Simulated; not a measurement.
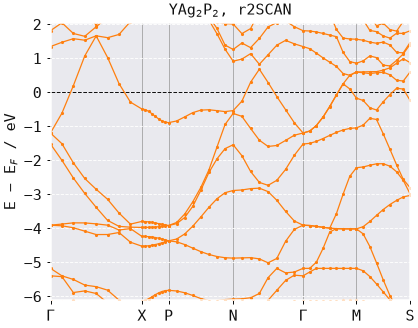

Band structure. Energies are counted from the Fermi level. The path runs straight from each named point to the next.

Which Bravais lattice do the labels of the path belong to?

Answer. A body-centred tetragonal lattice: the path Γ–X–P–N–Γ–M–S runs through the special points of its Brillouin zone.

System: YAg₂P₂, space group I4/mmm, 5 atoms in the cell.

Computed with an electronic-structure code: DFT with r2SCAN, PAW plane waves, no spin polarisation, 9×9×7 k mesh, 500 eV cutoff, Methfessel-Paxton smearing of 0.28 eV.

Is there a gap at the Fermi level?

Answer. A metal: 2 bands cross the Fermi level along this path.

The structure was built from a prototype or by substitution, so it need not be a known phase. The atoms aren't at rest in this cell (largest force 3.3 eV/Å), so the relaxed material can differ. The cell is at 23 GPa in this functional.

Time and hardware: the run behind this (5 atoms in its input) took 80 s on one thread (processor not recorded). The program was a development build.
